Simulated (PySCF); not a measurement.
**C3H4FNOSi: spin–spin coupling calculation**

C3H4FNOSi, computed with OLYP/aug-pcSseg-1 indirect spin-spin coupling, non-relativistic, gas phase (PySCF 2.14.0).

The geometry comes from this level: GFN2-xTB. It belongs to a series of runs on one base structure; here: OLYP/aug-pcSseg-1; conv 1e-08. Figures and captions count atoms from 1; the log counts them from 0 in places.

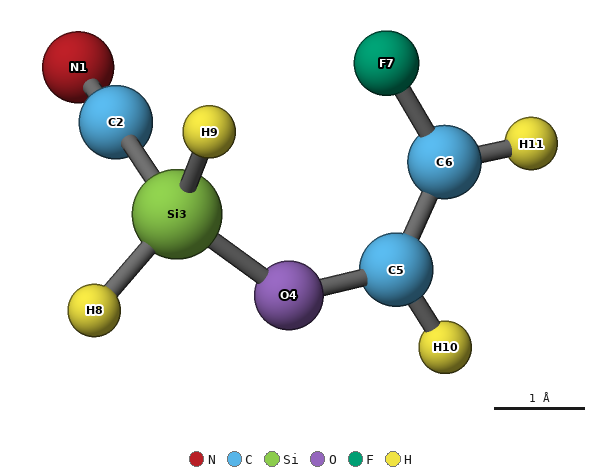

**Figure 1.** The structure (ball-and-stick view, seen at a tilt; atoms are numbered from 1 in the order of the input).

## The input
```
{"job": {"kind": "j", "xc": "OLYP", "basis": "aug-pcSseg-1", "scf": {"conv": 1e-08}}, "charge": 0, "multiplicity": 1}
N     -1.552157     2.689637     0.184050
C     -1.512744     1.545322     0.173748
Si    -1.449913    -0.325884     0.127741
O     -0.207357    -0.815307    -0.816465
C      1.120220    -0.667434    -0.750728
C      1.804111    -0.117076     0.240677
F      1.187432     0.366746     1.338336
H     -2.545497    -0.827921    -0.686017
H     -1.356765    -0.786495     1.507676
H      1.644163    -1.051064    -1.615788
H      2.873933    -0.007853     0.270808
```

The first line tells a small driver script what to run in PySCF; the rest is the geometry in Å.

Launch command:
```bash
OMP_NUM_THREADS=1 python <driver script> task.json out
```

## Output
```
final grid: 100848 points
cycle   1  E = -635.7582552401  dE =  9.144e-01  |g| = 8.366e-01  |ddm| = 4.902e+00
cycle   2  E = -635.1625373862  dE =  5.957e-01  |g| = 1.883e+00  |ddm| = 3.152e+00
cycle   3  E = -635.8545116832  dE = -6.920e-01  |g| = 3.848e-01  |ddm| = 2.666e+00
cycle   4  E = -635.8819345902  dE = -2.742e-02  |g| = 1.824e-01  |ddm| = 4.547e-01
cycle   5  E = -635.8876765698  dE = -5.742e-03  |g| = 7.417e-02  |ddm| = 2.260e-01
cycle   6  E = -635.8887034731  dE = -1.027e-03  |g| = 3.387e-02  |ddm| = 1.044e-01
cycle   7  E = -635.8889606806  dE = -2.572e-04  |g| = 8.548e-03  |ddm| = 4.400e-02
cycle   8  E = -635.8889792977  dE = -1.862e-05  |g| = 1.036e-03  |ddm| = 1.112e-02
cycle   9  E = -635.8889795235  dE = -2.258e-07  |g| = 3.278e-04  |ddm| = 2.058e-03
cycle  10  E = -635.8889795504  dE = -2.691e-08  |g| = 7.658e-05  |ddm| = 5.954e-04
cycle  11  E = -635.8889795516  dE = -1.185e-09  |g| = 4.401e-05  |ddm| = 1.587e-04
converged SCF energy = -635.8889795516

Indirect spin-spin couplings (Hz)
  i      j    bonds     total        FC       PSO       DSO        SD
  0 N    1 C    1    -22.641   -19.845     1.829    -0.005    -4.620
  0 N    2 Si   2     -2.248    -3.648     0.877    -0.032     0.555
  0 N    3 O    3      0.086     0.205    -0.053    -0.014    -0.052
  0 N    6 F    6     -0.373    -0.780     0.462     0.002    -0.057
  0 N    7 H    3     -1.272    -1.130    -0.276     0.144    -0.010
  0 N    8 H    3     -1.232    -1.074    -0.286     0.139    -0.010
  1 C    2 Si   1    -75.366   -76.237     1.675    -0.138    -0.666
  1 C    3 O    2     -0.859    -0.961     0.111    -0.009         -
  1 C    4 C    3     -0.524    -0.518    -0.013     0.006         -
  1 C    5 C    4      0.552     0.554    -0.014     0.012         -
  1 C    6 F    5      4.426     4.695    -0.432     0.272    -0.110
  1 C    7 H    2      7.506     7.644    -0.062    -0.076         -
  1 C    8 H    2      9.702     9.821    -0.103    -0.016         -
  1 C   10 H    5     -0.210    -0.184     0.167    -0.193         -
  2 Si   3 O    1    -14.092    -8.834    -5.530     0.067     0.206
  2 Si   4 C    2      4.110     3.876     0.229     0.058    -0.052
  2 Si   5 C    3     -2.245    -2.399     0.197     0.017    -0.060
  2 Si   6 F    4     -6.925    -6.926     0.015    -0.128     0.113
  2 Si   7 H    1   -245.906  -246.095     1.117    -0.340    -0.587
  2 Si   8 H    1   -243.664  -243.918     1.229    -0.362    -0.612
  2 Si   9 H    3    -12.163   -12.091    -0.382     0.400    -0.089
  2 Si  10 H    4      0.499     0.376    -0.202     0.301     0.023
  3 O    4 C    1      6.574     4.143     2.596    -0.165         -
  3 O    5 C    2      2.724     0.507     2.206     0.010         -
  3 O    6 F    3     -1.049     0.149     1.757    -0.009    -2.945
  3 O    7 H    2    -16.149   -16.203     0.056    -0.002         -
  3 O    8 H    2     -2.699    -2.936     0.065     0.172         -
  3 O    9 H    2    -14.562   -14.414    -0.248     0.100         -
  3 O   10 H    3     -1.908    -2.628     0.440     0.280         -
  4 C    5 C    1    119.421   126.575    -7.449     0.295         -
  4 C    6 F    2      2.177    15.795   -22.489    -0.135     9.006
  4 C    7 H    3      3.984     4.175     0.293    -0.483         -
  4 C    8 H    3     -0.712    -0.583     0.052    -0.181         -
  4 C    9 H    1    182.102   180.970     0.023     1.108         -
  4 C   10 H    2     15.976    16.927    -0.572    -0.378         -
  5 C    6 F    1   -245.693  -252.841     1.805     0.843     4.499
  5 C    7 H    4     -0.571    -0.333     0.173    -0.411         -
  5 C    8 H    4      0.745     0.821    -0.008    -0.069         -
  5 C    9 H    2     16.524    17.528    -0.716    -0.288         -
  5 C   10 H    1    194.274   193.572    -0.376     1.078         -
  6 F    7 H    5      3.505     4.278     0.784    -1.488    -0.069
  6 F    8 H    5     14.390    14.521    -1.512     1.203     0.177
  6 F    9 H    3     19.946    25.975    -4.674    -2.245     0.890
  6 F   10 H    2     63.418    59.433     7.549    -1.554    -2.010
  7 H    8 H    2     10.994    12.608     0.959    -2.572         -
  7 H    9 H    4     -0.563    -0.286     1.043    -1.320         -
  7 H   10 H    5      0.305     0.768     1.135    -1.598         -
  8 H    9 H    4     -0.185     0.187     1.276    -1.648         -
  8 H   10 H    5     -0.306    -0.141     1.068    -1.233         -
  9 H   10 H    3      2.195     2.287     0.430    -0.521         -
```

## Summary

```tsv
quantity	value
outcome	converged
total energy	−635.888980 hartree
HOMO	−6.00 eV
LUMO	−1.89 eV
dipole moment	3.66 D
hardware	1 CPU thread, shared host
wall time	30 s
peak memory	0.74 GiB
```

Settings chosen away from the usual ones: OLYP/aug-pcSseg-1; conv 1e-08.

Hardware: one thread of Arm Neoverse V2. The machine was shared with other jobs.
